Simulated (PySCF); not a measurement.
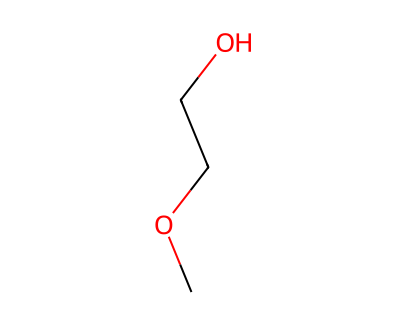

Structural formula above. Computed geometry: PBE0-D3(BJ)/def2-SVP optimisation. No frequency run is at hand to confirm it as a minimum.

What does the molecule look like in three dimensions?

It has 13 atoms: 3 carbon, 8 hydrogen and 2 oxygen (C3H8O2). SMILES: `COCCO`. It has no ring. Among its groups: alcohol, ether. The point group is C1. Coordination: 3 C tetrahedral; 2 O bent.

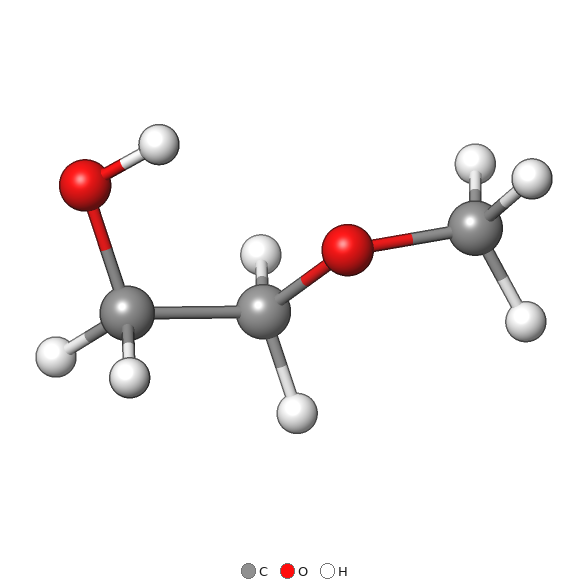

Time and hardware: the PBE0-D3(BJ)/def2-SVP geometry optimisation behind this (13 atoms in its input) needed 13 s (wall time) on one thread (processor not recorded).
